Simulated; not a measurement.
# A ladder of settings on AlN(11-20)/C(110) interface (80 atoms), part 3 of 3

One fixed geometry of AlN(11-20)/C(110) interface (80 atoms) is solved on a ladder of settings. A setting counts as converged where the r.m.s. difference of forces stays under 1 % of the r.m.s. force.

Kohn-Sham DFT, PBE, PAW (set soft_2), plane waves.

The cell: 16 Al, 16 N and 48 C. The cell is under 6 Å thick along one periodic direction. The host structure and its lattice constant were typed by rule, without a check against the phase diagram. The main run has no spin polarisation.

So far. Step 5 (Cutoff 500 eV): Forces differ from the reference by 0.87 meV/Å r.m.s., 0.055 % of their size, well within a tolerance of 1 %; the energy by -2.9 meV/atom. Step 6 (Γ point alone): Forces differ from the reference by 256 meV/Å r.m.s., 16 % of their size, far over a tolerance of 1 %; the energy by +150 meV/atom. The setting is coarser than the default on purpose.

### Step 8. What the reference run shows (continued)

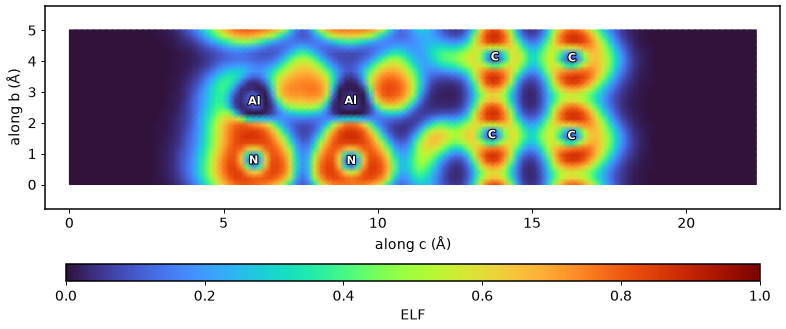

ELF in the cb plane at fractional x = 0.001, with atoms of Al and N and C within 0.2 Å of it. It is the smooth field of the valence electrons, not physical close to the nuclei. The map starts off the cell's origin, so that atoms lie inside it.

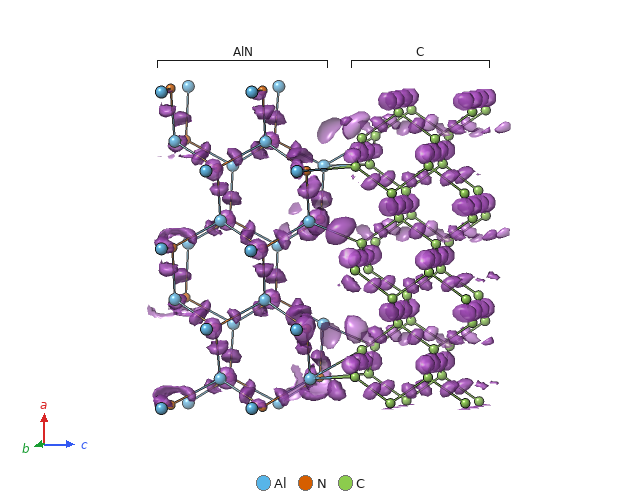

Surface of ELF = 0.85.

Mean Löwdin charges: Al +1.09, C +0.01, N -0.97 e (they miss 0.72 % of the electrons, so they add up to more than the cell's charge). Within 0.4 eV of the Fermi level the largest share is C p (77 % of the projected weight). The potential slopes across the vacuum by 0.24 eV/Å: the slab bears a dipole, and with periodic images along the normal there is no flat vacuum level to read.

### Step 9. Distances and neighbours

These statistics describe the geometry on which the runs were made.

Normalised to the volume that the atoms fill. g(r), total and by pair (bins of 0.2 Å):

| r (Å) | total | C-C | C-Al | C-N | Al-Al | Al-N | N-N |
| --- | --- | --- | --- | --- | --- | --- | --- |
| 1.40 | 0.23 | 0.64 | 0.00 | 0.00 | 0.00 | 0.00 | 0.00 |
| 1.60 | 2.69 | 7.46 | 0.00 | 0.00 | 0.00 | 0.00 | 0.00 |
| 1.80 | 0.69 | 0.00 | 0.00 | 0.00 | 0.00 | 8.60 | 0.00 |
| 2.00 | 0.76 | 0.00 | 0.34 | 0.34 | 0.00 | 7.50 | 0.00 |
| 2.20 | 0.07 | 0.00 | 0.15 | 0.15 | 0.00 | 0.00 | 0.00 |
| 2.40 | 0.69 | 1.84 | 0.13 | 0.00 | 0.00 | 0.00 | 0.00 |
| 2.60 | 2.21 | 5.95 | 0.05 | 0.21 | 0.00 | 0.00 | 0.00 |
| 2.80 | 0.14 | 0.19 | 0.13 | 0.17 | 0.00 | 0.00 | 0.00 |
| 3.00 | 2.82 | 5.15 | 0.23 | 0.27 | 9.20 | 0.88 | 10.10 |
| 3.20 | 0.63 | 0.00 | 0.24 | 0.14 | 6.35 | 0.84 | 5.50 |
| 3.40 | 0.16 | 0.02 | 0.42 | 0.24 | 0.00 | 0.00 | 0.00 |
| 3.60 | 1.34 | 1.71 | 0.24 | 0.37 | 0.00 | 7.27 | 0.00 |
| 3.80 | 0.82 | 1.85 | 0.19 | 0.36 | 0.00 | 0.22 | 0.00 |
| 4.00 | 0.45 | 0.90 | 0.26 | 0.26 | 0.00 | 0.00 | 0.00 |
| 4.20 | 0.18 | 0.04 | 0.37 | 0.31 | 0.00 | 0.00 | 0.00 |
| 4.40 | 2.18 | 4.01 | 0.49 | 0.27 | 3.46 | 3.44 | 3.45 |
| 4.60 | 1.00 | 2.27 | 0.29 | 0.47 | 0.00 | 0.00 | 0.00 |
| 4.80 | 0.49 | 0.03 | 0.32 | 0.36 | 0.00 | 3.99 | 0.00 |
| 5.00 | 0.78 | 1.28 | 0.45 | 0.45 | 1.31 | 0.00 | 1.31 |
| 5.20 | 0.83 | 1.80 | 0.40 | 0.33 | 0.00 | 0.00 | 0.07 |
| 5.40 | 0.77 | 0.40 | 0.39 | 0.49 | 5.17 | 0.00 | 5.10 |
| 5.60 | 0.95 | 1.66 | 0.60 | 0.40 | 0.00 | 1.34 | 0.00 |
| 5.80 | 0.95 | 0.93 | 0.51 | 0.60 | 2.27 | 2.06 | 2.10 |
| 6.00 | 0.40 | 0.04 | 0.47 | 0.49 | 1.53 | 0.32 | 1.71 |
| 6.20 | 0.60 | 0.60 | 0.47 | 0.43 | 0.86 | 1.29 | 0.86 |
| 6.40 | 0.88 | 1.26 | 0.50 | 0.57 | 0.00 | 2.12 | 0.00 |
| 6.60 | 1.06 | 1.91 | 0.50 | 0.60 | 0.00 | 1.35 | 0.00 |
| 6.80 | 0.95 | 1.76 | 0.63 | 0.58 | 0.04 | 0.20 | 0.35 |

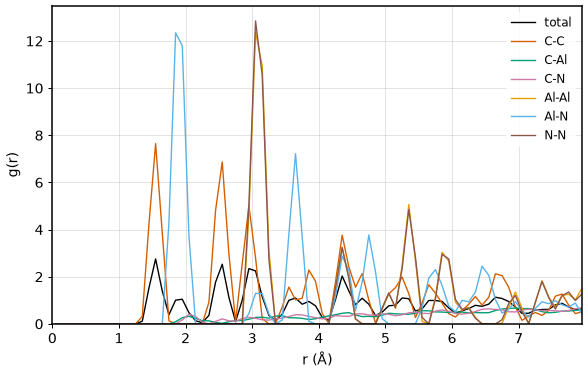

Pair distribution functions, lightly smoothed.

The surroundings of C55, which bears the longest force, nearest first, numbered as they follow in the input and with coordinates relative to it.

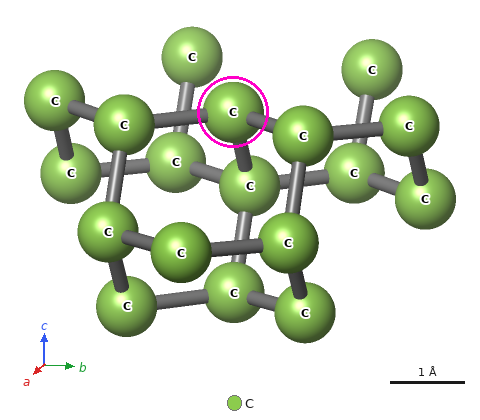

The atoms of the table, within 3.0 Å (arrows a, b, c point along x, y, z); some may hide others; the central atom is ringed.

| atom | x | y | z | distance (Å) | Löwdin charge (e) | Fx | Fy | Fz (eV/Å) |
| --- | --- | --- | --- | --- | --- | --- | --- | --- |
| C55 | 0.00 | 0.00 | 0.00 | 0.00 | -0.02 | 4.85 | -0.23 | -1.48 |
| C56 | 0.91 | 1.23 | 0.00 | 1.53 | 0.01 | -4.16 | 0.05 | -1.50 |
| C54 | -0.87 | 0.00 | -1.28 | 1.55 | 0.05 | -1.37 | -0.80 | 1.32 |
| C64 | 0.94 | -1.29 | -0.02 | 1.60 | -0.01 | -4.68 | 0.04 | -1.39 |
| C63 | 0.04 | 2.50 | 0.00 | 2.50 | 0.01 | 3.86 | 0.32 | -1.67 |
| C69 | -1.78 | 1.23 | -1.26 | 2.51 | 0.05 | 0.95 | 0.03 | 1.24 |
| C63 | 0.04 | -2.52 | 0.00 | 2.52 | 0.01 | 3.86 | 0.32 | -1.67 |
| C77 | -1.76 | -1.29 | -1.28 | 2.53 | 0.06 | 0.52 | 0.56 | 1.36 |
| C53 | 1.78 | 1.25 | -1.28 | 2.53 | 0.05 | 2.40 | -0.94 | 1.83 |
| C51 | -0.01 | 0.01 | -2.56 | 2.56 | 0.05 | 1.83 | -0.83 | -0.96 |
| C61 | 1.80 | -1.29 | -1.30 | 2.57 | 0.04 | 1.71 | 0.87 | 1.77 |
| C62 | -0.89 | 2.48 | -1.29 | 2.93 | 0.05 | -0.59 | 0.45 | 1.71 |
| C52 | 0.92 | 1.26 | -2.50 | 2.95 | 0.04 | -1.68 | -0.34 | -2.94 |
| C72 | -2.68 | 1.25 | -0.03 | 2.95 | 0.02 | -4.43 | -0.72 | -0.84 |
| C62 | -0.89 | -2.53 | -1.29 | 2.98 | 0.05 | -0.59 | 0.45 | 1.71 |
| C80 | -2.68 | -1.30 | -0.04 | 2.98 | 0.01 | -4.06 | 0.90 | -1.01 |
| C38 | 2.73 | -0.01 | -1.25 | 3.00 | 0.04 | -2.75 | -0.43 | 0.27 |
| C60 | 0.92 | -1.26 | -2.60 | 3.03 | 0.04 | -1.31 | -0.10 | 0.50 |

### Step 10. Results

| Quantity | Value |
| --- | --- |
| free energy per atom | -334.5922 eV/atom |
| r.m.s. force component | 1.575 eV/Å |
| wall time of the 5 DFT runs | 4.4 min |

In words: Tightening the reference moves its forces by 0.055 % with a cutoff of 500 eV and 5.0 % with the k-mesh 2×4×1, so it isn't converged in k-sampling. Of the other numerical variants, cutoff 350 eV (0.63 %) stays within 1 % of the reference; Γ point alone (16 %) lies over 1 %.

Counting bands leaves a spacing of only 0.046 eV (on the run's k-points), which the smearing bridges: 3 levels are partly filled by over 2 %, so a gap, if any, is small at this level.

**Limits.** The geometry was built by rule, was displaced at random and isn't relaxed at this level: its force components are 1.6 eV/Å r.m.s. The slab bears a dipole and has periodic images along its normal, so a spurious field crosses the vacuum.

Measured cost of this study's runs, whether or not they are used above (PBE, AlC3N, 80 atoms), all on 4 threads of Arm Neoverse V2, shared host:

| run | k-mesh | cutoff | wall time |
| --- | --- | --- | --- |
| SCF and DOS | 1×3×1 | 420 eV | 48 s |
| SCF and DOS | 1×3×1 | 350 eV | 32 s |
| SCF and DOS | 2×4×1 | 420 eV | 2 min |
| SCF and DOS | 1×3×1 | 500 eV | 51 s |
| SCF and DOS (altered settings) | 1×1×1 | 420 eV | 14 s |

[Hosts, paths, dates, database ids (printed as entryN), source tags and the programs' standing remarks are cut or masked in the printed files.]
